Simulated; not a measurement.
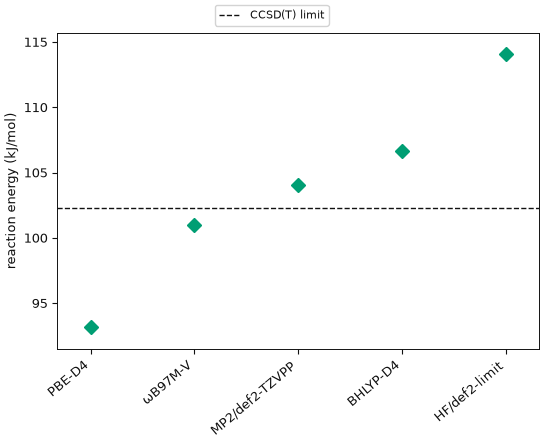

Electronic reaction energy of B₂SiNH₅ (BN1B[SiH2]1) + C₂H₆ (CC) → CH₅B (BC) + CH₆BNSi (CN1B[SiH2]1) (SMILES in brackets) at several levels (functionals in def2-TZVPP unless a basis is named), isolated molecules at PBE0-D4 triple-zeta geometries, minima by their frequencies, no zero-point or thermal terms. The line is frozen-core CCSD(T) at the basis limit (MP2 extrapolated from triple and quadruple zeta, plus CCSD(T) less MP2 in a smaller set). The distance of MP2/def2-TZVPP to the limit includes basis error.

### Which level comes closest to the line (CCSD(T) limit), and which misses most?

Closest ωB97M-V (101.0 kJ/mol), against 102.3 kJ/mol; farthest HF/def2-limit (114.1 kJ/mol).

### What range do the values span, the line included?

From 93.1 kJ/mol (PBE-D4) to 114.1 kJ/mol (HF/def2-limit).
